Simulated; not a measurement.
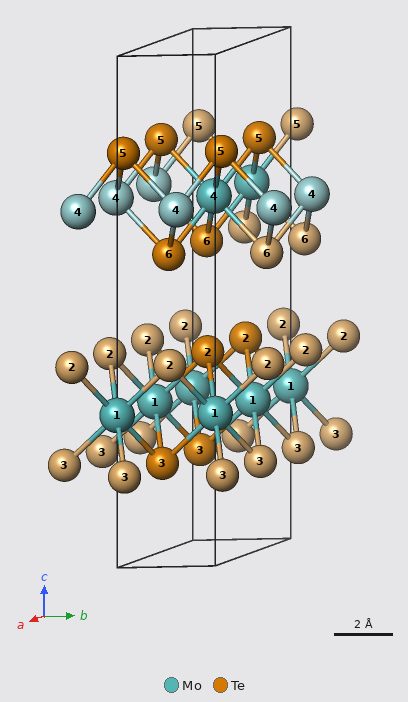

**Figure 1.** The input geometry (ball-and-stick view of the 2 × 1 repeat of the cell, with the vacuum cut short, seen slightly off an axis; neighbours outside the cell are drawn fainter; atoms are numbered from 1 in the order of the input). An atom can appear more than once, as a periodic image.

Geometry relaxation of MoTe2 (part 1 of 2)

System: MoTe2 (slab, 6 atoms in the cell).
Method: DFT PBE+D3(BJ), scalar-relativistic, plane waves, PAW, PAW set soft_1.

The run did not end well. The input holds or restrains some coordinates. Forces given for the steps count only the free coordinates. Figures and captions count atoms from 1; the log counts them from 0 in places.

## Input file
```yaml
crystal:
  lattice:
    - [3.444428963, 0.0, 0.0]
    - [-1.7222144815, 2.9829629835, 0.0]
    - [0.0, 0.0, 25.010613376]
  atoms:
    - { symbol: Mo, position: [0.0, 0.0, 0.2548253644] }
    - { symbol: Te, position: [0.3333333333, 0.6666666667, 0.3298834416] }
    - { symbol: Te, position: [0.6666666667, 0.3333333333, 0.1799236161] }
    - { symbol: Mo, position: [1.1666666667, 1.6666666667, 0.5462106895] }
    - { symbol: Te, position: [0.8333333333, 1.0, 0.6211151522] }
    - { symbol: Te, position: [0.5, 1.3333333333, 0.4711509822] }
basis:
  ecutwfc: 420
kpoints:
  mp_grid: { grid: [12, 12, 1] }
hamiltonian:
  xc: pbe
  pseudopotentials: { kind: paw, paw: { folder: soft_1 } }
  dispersion: d3bj
scf:
  occupations: { method: gaussian, width: 0.1 }
output:
  forces: true
  eigenvalues: true
  write_density: true
  write_potential: true
  elf: true
  volumetric_format: npy
relax:
  adjacent_minimum: "off"
  f_tol: 0.003
  max_steps: 20
  constraints: [{ site: 2 }, { sites: [0, 1, 3, 4, 5], fix: xy }]
efield:
  axis: 3
  dipole_correction: true
  ramp_width: 0.04
```

Run on 1 thread of Arm Neoverse V1, 24 GiB of memory available, shared host.

Command:
```bash
dft run input.yaml --threads 1 --pin off --max-ram 3072MiB --backend cpu --events-out ev --progress --plain --runs-dir out
```

## What the program printed
```
Engine: dft, aarch64-unknown-linux-gnu
Pseudopotentials: kind: paw
Pseudopotential: Mo, paw, valence charge 14, recommended cutoff 420 eV (normal), [file]
Pseudopotential: Te, paw, valence charge 16, recommended cutoff 420 eV (normal), [file]
Functional definition: PBE
  parameter kappa = 0.804
  parameter beta = 0.06672455060314922
  exchange = pbe_x(kappa = kappa, mu = beta*pi^2/3)
  correlation = pbe_c(beta = beta)
Crystal: 6 atoms, lattice volume = 256.974 Å³
Basis set: ecut = 420 eV, 4991 PW (Γ), exchange–correlation on 48×48×360 points (8 copies of the dense FFT grid, shifted against one another)
Bands: 56, of which v1, the nominal top of the filled ones, is band 46 counted from 1 (45 counted from 0)
Symmetry: 1 space group operations
Space group: P1 (ITA 1), of the structure as read, at distance tolerance 6.4e-5 Å
k-points: 74 of 144 (time reversal used)
Non-local potential: Mo, projectors of the file, l = 0: 3, l = 1: 2, l = 2: 2, l = 3: 1
Non-local potential: Te, projectors of the file, l = 0: 2, l = 1: 2, l = 2: 2, l = 3: 1
PAW form: soft (Blöchl's): semilocal exchange-correlation on the pseudo side does not see the compensation charge
PAW one-centre angular grid: Mo, 590 points (default); XC on 64 Gauss nodes
PAW one-centre angular grid: Te, 590 points (default); XC on 64 Gauss nodes
Initial density: superposition of atomic densities (neutral atoms: chi_scale 0, normalization atom)
Initial wavefunctions: pseudopotential atomic-orbital guess
Functional: x = pbe(κ = 0.804, μ = 0.2195149727645171), c = pbe(β = 0.06672455060314922)
SCF iter   1: F=—  HF=-37836.914043 eV  |F-HF|=—  |Δ(HF+E_count)|=         —  Δρ=3.58e-2  dr2=4.48e0  ethr=3.10e-3  p=0.000 e·Å  D=2.08e-7 V/Å  ΔV_dip=-0.00 eV  dr2_dipole=9.91e-4  V_vac-E_F(+/−)=4.93/4.93 eV  ⟨swp⟩=10.6  Hψ=18879  notcnv=0
efield: sawtooth ramp at fractional position 0.8805 (placed from the atoms, in the widest stretch of the axis that holds none; the zero of the levels goes with the place), width 0.0400; the density the first Hamiltonian is built on has a dipole p = 0.000 e·Å; the dipole correction subtracts the counter field D = 2.08e-7 V/Å, which shifts the + side's vacuum level by -0.00 eV against the − side's; the planar-averaged density in the ramp window peaks in size at 1.6e-6 e/Å³
preconditioner: auto → LDOS  [metal: Δε(μ)=0.058 eV  Ē_g=7.653 eV  σ=0.100 eV  W_gap=0.32  n_scr=60 (ndim 8)  ℏωp=13.9 eV  f_vac=0.414  D(μ)=1.88/eV (n_scr^D=8)  β→1.0]
SCF iter   2: F=—  HF=-37836.643607 eV  |F-HF|=—  |Δ(HF+E_count)|=   2.70e-1  Δρ=3.29e-2  dr2=3.97e0  ethr=3.10e-3  p=-0.005 e·Å  D=-3.18e-3 V/Å  ΔV_dip=0.08 eV  dr2_dipole=1.13e-3  V_vac-E_F(+/−)=3.90/3.82 eV  ⟨swp⟩=3.0  Hψ=9478  notcnv=0  defer=228
SCF iter   3: F=—  HF=-37835.698934 eV  |F-HF|=—  |Δ(HF+E_count)|=   9.45e-1  Δρ=5.71e-3  dr2=1.51e-1  ethr=3.10e-3  p=-0.001 e·Å  D=-4.48e-4 V/Å  ΔV_dip=0.01 eV  dr2_dipole=9.89e-6  V_vac-E_F(+/−)=4.22/4.21 eV  ⟨swp⟩=2.8  Hψ=8200  notcnv=0  defer=228
SCF iter   4: F=—  HF=-37835.677797 eV  |F-HF|=—  |Δ(HF+E_count)|=   2.11e-2  Δρ=1.13e-3  dr2=1.06e-2  ethr=1.64e-4  p=-0.001 e·Å  D=-3.58e-4 V/Å  ΔV_dip=0.01 eV  dr2_dipole=2.55e-5  V_vac-E_F(+/−)=4.26/4.25 eV  ⟨swp⟩=2.0  Hψ=6468  notcnv=0  defer=226
SCF iter   5: F=—  HF=-37835.676077 eV  |F-HF|=—  |Δ(HF+E_count)|=   1.72e-3  Δρ=3.52e-4  dr2=5.60e-4  ethr=1.15e-5  p=-0.001 e·Å  D=-7.01e-4 V/Å  ΔV_dip=0.02 eV  dr2_dipole=3.08e-6  V_vac-E_F(+/−)=4.21/4.19 eV  ⟨swp⟩=3.0  Hψ=8358  notcnv=0  defer=226
SCF iter   6: F=—  HF=-37835.676114 eV  |F-HF|=—  |Δ(HF+E_count)|=   3.71e-5  Δρ=9.61e-5  dr2=1.85e-5  ethr=6.09e-7  p=-0.001 e·Å  D=-5.59e-4 V/Å  ΔV_dip=0.01 eV  dr2_dipole=2.68e-7  V_vac-E_F(+/−)=4.21/4.19 eV  ⟨swp⟩=2.4  Hψ=5615  notcnv=0  defer=226
SCF iter   7: F=—  HF=-37835.676009 eV  |F-HF|=—  |Δ(HF+E_count)|=   1.05e-4  Δρ=2.94e-5  dr2=4.50e-6  ethr=2.01e-8  p=-0.001 e·Å  D=-6.30e-4 V/Å  ΔV_dip=0.02 eV  dr2_dipole=4.04e-7  V_vac-E_F(+/−)=4.21/4.19 eV  ⟨swp⟩=2.4  Hψ=7282  notcnv=0  defer=226
iter 8 did not close the SCF: its close was put off until two iterations running show no level that it waits for move by more than its bar (scf_convergence_deferred on its scf_iter line)
SCF iter   8: F=-37835.676009 eV  HF=-37835.676009 eV  |F-HF|=3.42e-10  |Δ(HF+E_count)|=   1.66e-7  Δρ=6.85e-6  dr2=1.67e-7  ethr=2.45e-10  p=-0.001 e·Å  D=-5.89e-4 V/Å  ΔV_dip=0.01 eV  dr2_dipole=1.67e-11  V_vac-E_F(+/−)=4.20/4.19 eV  ⟨swp⟩=20.7  Hψ=37919  notcnv=0
iter 9 did not close the SCF: its close was put off until two iterations running show no level that it waits for move by more than its bar (scf_convergence_deferred on its scf_iter line)
SCF iter   9: F=-37835.676009 eV  HF=-37835.676009 eV  |F-HF|=1.38e-8  |Δ(HF+E_count)|=   7.49e-8  Δρ=2.31e-6  dr2=1.58e-8  ethr=1.82e-10  p=-0.001 e·Å  D=-5.89e-4 V/Å  ΔV_dip=0.01 eV  dr2_dipole=3.09e-10  V_vac-E_F(+/−)=4.21/4.19 eV  ⟨swp⟩=9.6  Hψ=28658  notcnv=0
SCF iter  10: F=-37835.676009 eV  HF=-37835.676009 eV  |F-HF|=3.78e-10  |Δ(HF+E_count)|=   2.13e-8  Δρ=6.76e-7  dr2=2.18e-9  ethr=1.72e-11  p=-0.001 e·Å  D=-5.90e-4 V/Å  ΔV_dip=0.01 eV  dr2_dipole=2.71e-11  V_vac-E_F(+/−)=4.21/4.19 eV  ⟨swp⟩=8.8  Hψ=26366  notcnv=0
SCF 1 converged in 10 iterations: F = -37835.676009 eV  dr2 = 2.18e-9
  greatest PAW one-centre occupation: 0.999 electrons in one spin orbital (limit 2), on the Mo atom at site 3 (counted from 0), in its partial waves of l = 0
relax step   1: F+E_penalty+E_count = -37835.67600920 eV  Δ(F+E_penalty+E_count) = +0.000e0 eV  max|allowed force component| = 8.736e-2 eV/Å  Δτ_max = 0.0000 Å  (10 SCF iters, dr2 threshold 2.25e-7 eV, accepted)
Initial density: handed on by an earlier stage of this run
Initial wavefunctions: those handed on with the density
iter 1 solved again at ethr=2.10e-4 eV; its pass at ethr=3.10e-3 eV (dr2=1.93e-1 eV) is discarded
SCF iter   1: F=—  HF=-37835.712887 eV  |F-HF|=—  |Δ(HF+E_count)|=         —  Δρ=8.50e-3  dr2=1.90e-1  ethr=2.10e-4  p=-0.001 e·Å  D=-5.90e-4 V/Å  ΔV_dip=0.01 eV  dr2_dipole=8.82e-3  V_vac-E_F(+/−)=4.20/4.19 eV  ⟨swp⟩=1.1  Hψ=16043  notcnv=0  defer=198
efield: sawtooth ramp at fractional position 0.8805 (handed on by an earlier solve), width 0.0400; the density the first Hamiltonian is built on has a dipole p = -0.001 e·Å; the dipole correction subtracts the counter field D = -5.90e-4 V/Å, which shifts the + side's vacuum level by +0.01 eV against the − side's; the planar-averaged density in the ramp window peaks in size at 1.8e-6 e/Å³
preconditioner: auto → LDOS  [metal: Δε(μ)=0.056 eV  Ē_g=7.269 eV  σ=0.100 eV  W_gap=0.31  n_scr=60 (ndim 8)  ℏωp=13.9 eV  f_vac=0.427  D(μ)=1.80/eV (n_scr^D=8)  β→1.0]
SCF iter   2: F=—  HF=-37835.695248 eV  |F-HF|=—  |Δ(HF+E_count)|=   1.76e-2  Δρ=3.54e-3  dr2=5.58e-2  ethr=2.06e-4  p=0.002 e·Å  D=1.14e-3 V/Å  ΔV_dip=-0.03 eV  dr2_dipole=2.26e-3  V_vac-E_F(+/−)=4.17/4.20 eV  ⟨swp⟩=2.1  Hψ=6146  notcnv=0  defer=198
SCF iter   3: F=—  HF=-37835.680361 eV  |F-HF|=—  |Δ(HF+E_count)|=   1.49e-2  Δρ=8.58e-4  dr2=3.74e-3  ethr=6.07e-5  p=-0.002 e·Å  D=-1.68e-3 V/Å  ΔV_dip=0.04 eV  dr2_dipole=2.77e-5  V_vac-E_F(+/−)=4.23/4.18 eV  ⟨swp⟩=2.0  Hψ=6144  notcnv=0  defer=198
SCF iter   4: F=—  HF=-37835.679665 eV  |F-HF|=—  |Δ(HF+E_count)|=   6.96e-4  Δρ=3.08e-4  dr2=8.70e-4  ethr=4.07e-6  p=-0.001 e·Å  D=-4.63e-4 V/Å  ΔV_dip=0.01 eV  dr2_dipole=3.43e-6  V_vac-E_F(+/−)=4.21/4.20 eV  ⟨swp⟩=2.9  Hψ=6099  notcnv=0  defer=198
SCF iter   5: F=—  HF=-37835.679559 eV  |F-HF|=—  |Δ(HF+E_count)|=   1.06e-4  Δρ=5.53e-5  dr2=1.53e-5  ethr=9.45e-7  p=-0.001 e·Å  D=-8.22e-4 V/Å  ΔV_dip=0.02 eV  dr2_dipole=1.13e-6  V_vac-E_F(+/−)=4.21/4.19 eV  ⟨swp⟩=2.0  Hψ=4913  notcnv=0  defer=198
SCF iter   6: F=—  HF=-37835.679439 eV  |F-HF|=—  |Δ(HF+E_count)|=   1.20e-4  Δρ=1.88e-5  dr2=1.92e-6  ethr=1.67e-8  p=-0.001 e·Å  D=-8.60e-4 V/Å  ΔV_dip=0.02 eV  dr2_dipole=2.32e-10  V_vac-E_F(+/−)=4.22/4.19 eV  ⟨swp⟩=2.2  Hψ=7195  notcnv=0  defer=225
iter 7 did not close the SCF: its close was put off until two iterations running show no level that it waits for move by more than its bar (scf_convergence_deferred on its scf_iter line)
SCF iter   7: F=-37835.679439 eV  HF=-37835.679439 eV  |F-HF|=2.86e-8  |Δ(HF+E_count)|=   3.04e-7  Δρ=5.18e-6  dr2=1.31e-7  ethr=5.18e-10  p=-0.001 e·Å  D=-8.68e-4 V/Å  ΔV_dip=0.02 eV  dr2_dipole=1.51e-9  V_vac-E_F(+/−)=4.22/4.19 eV  ⟨swp⟩=20.4  Hψ=35211  notcnv=0
iter 8 did not close the SCF: its close was put off until two iterations running show no level that it waits for move by more than its bar (scf_convergence_deferred on its scf_iter line)
SCF iter   8: F=-37835.679439 eV  HF=-37835.679439 eV  |F-HF|=1.13e-8  |Δ(HF+E_count)|=   4.43e-8  Δρ=1.29e-6  dr2=1.36e-8  ethr=1.43e-10  p=-0.001 e·Å  D=-8.78e-4 V/Å  ΔV_dip=0.02 eV  dr2_dipole=4.71e-9  V_vac-E_F(+/−)=4.22/4.19 eV  ⟨swp⟩=9.7  Hψ=29408  notcnv=0
SCF iter   9: F=-37835.679439 eV  HF=-37835.679439 eV  |F-HF|=1.03e-9  |Δ(HF+E_count)|=   2.74e-9  Δρ=6.18e-7  dr2=2.24e-9  ethr=1.48e-11  p=-0.001 e·Å  D=-8.80e-4 V/Å  ΔV_dip=0.02 eV  dr2_dipole=3.80e-11  V_vac-E_F(+/−)=4.22/4.19 eV  ⟨swp⟩=7.5  Hψ=25729  notcnv=0
SCF 2 converged in 9 iterations: F = -37835.679439 eV  dr2 = 2.24e-9
relax step   2: F+E_penalty+E_count = -37835.67943918 eV  Δ(F+E_penalty+E_count) = -3.430e-3 eV  max|allowed force component| = 2.756e-1 eV/Å  Δτ_max = 0.1947 Å  (9 SCF iters, dr2 threshold 4.77e-7 eV, accepted)
```

Time and hardware: the PBE+D3(BJ) relaxation behind this (6 atoms in its input) was stopped at its time limit after 11 min of wall time on one thread of Arm Neoverse V1. The machine was shared, and the program was a development build.
